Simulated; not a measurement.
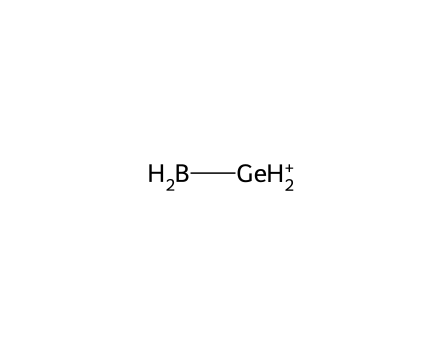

The drawing above gives the connectivity. The species has charge +1 and is a spin singlet. Computed geometry: PBE0-D4/def2-TZVP optimisation. No frequency run is at hand to confirm it as a minimum.

Describe the 3D structure.

Formula BGeH₄⁺. SMILES: `[BH2][GeH2+]`. Among its groups: B–H bond. The point group is C2v. Coordination: 1 B trigonal planar; 1 Ge trigonal planar.

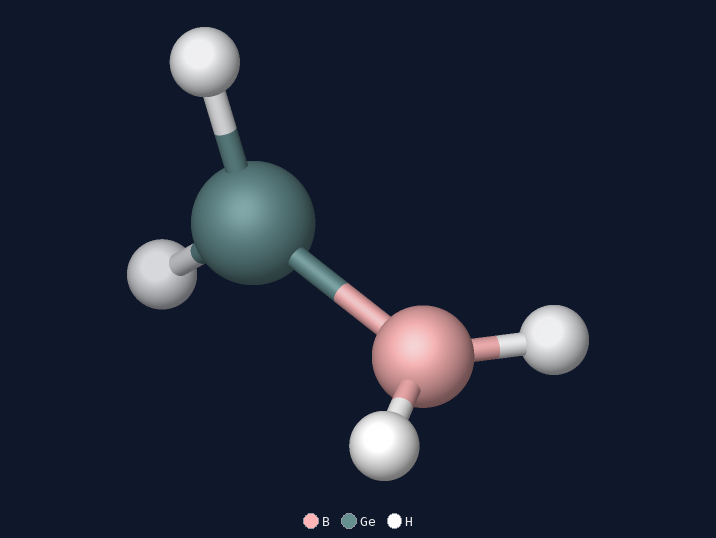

Cost: the PBE0-D4/def2-TZVP relaxation behind this (6 atoms in its input) needed 8.5 s of wall time on 2 threads of Arm Neoverse V1. The host was shared with other jobs. The program was a development build.
